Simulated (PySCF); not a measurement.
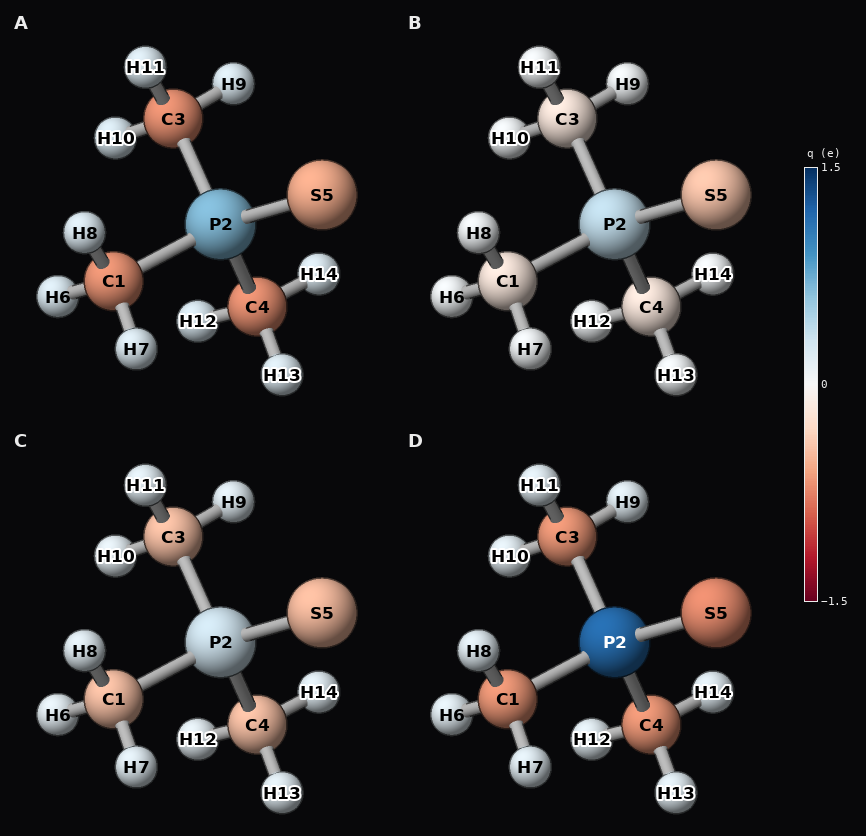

Atomic charges of one calculation by 4 schemes, on one colour scale. Computed geometry: PBE0-D3(BJ)/def2-SVP optimisation. No frequency run is at hand to confirm it as a minimum. Computed with PBE0/pcSseg-1 in benzene (IEF-PCM) (PySCF 2.14.0).

Question: The schemes are ESP-fitted, Hirshfeld, IAO, Mulliken. Which panel shows which?

Answer: A ESP-fitted, B Hirshfeld, C Mulliken, D IAO.

List the charges (e), one line for each set of equivalent atoms.

| atom | ESP-fitted | Hirshfeld | Mulliken | IAO |
| --- | --- | --- | --- | --- |
| C1, C3, C4 | −0.66 | −0.15 | −0.43 | −0.65 |
| P2 | 0.65 | 0.37 | 0.30 | 1.14 |
| S5 | −0.54 | −0.41 | −0.46 | −0.69 |
| H6, H10, H12 | 0.22 | 0.06 | 0.15 | 0.16 |
| H7, H8, H9… | 0.20 | 0.06 | 0.17 | 0.17 |

Time and hardware: the PBE0/pcSseg-1 NMR shielding run behind this (14 atoms in its input) needed 14 s of wall time on one thread (processor not recorded).
